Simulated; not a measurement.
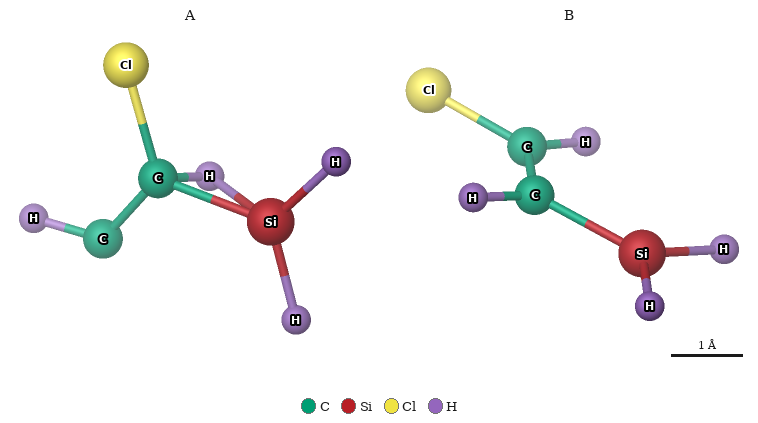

Two geometries of C2H4ClSi (charge +1), drawn at one scale. One is the start of a relaxation, the other its converged end. A ball-and-stick model, seen at a tilt.

These are results of an electronic-structure code, RKS PBE-D4/def2-SVP, not measurements. Set-up: force threshold 0.03 eV/Å; at most 250 steps.

Which of the two is the end point?

Structure B is the relaxed one. The energy falls by 125.2 kcal/mol in 19 geometry steps. Largest force component: 3.7 eV/Å at the start, 0.025 eV/Å at the end. The largest move after the best rigid fit is that of an H atom, 2.35 Å. By element the largest moves are H 2.35 Å, Cl 2.10 Å, C 1.39 Å, Si 0.50 Å. Among the contacts that change: Cl–Si 3.024 → 4.357 Å, H–Si 1.703 → 2.952 Å, C–Si 1.796 → 2.757 Å, C–Si 2.692 → 1.788 Å. New bonds form: C–Si (2.69 → 1.79 Å). Bonds break: C–Si (1.80 → 2.76 Å), H–Si (1.70 → 2.95 Å). Among the angles between lasting bonds that change: C–C–H 92.5° → 122.9°, Cl–C–H 108.3° → 113.7°, C–C–H 121.8° → 119.4°. The run took 44 s on 2 threads of Intel Xeon Platinum 8259CL @ 2.50GHz (shared host).
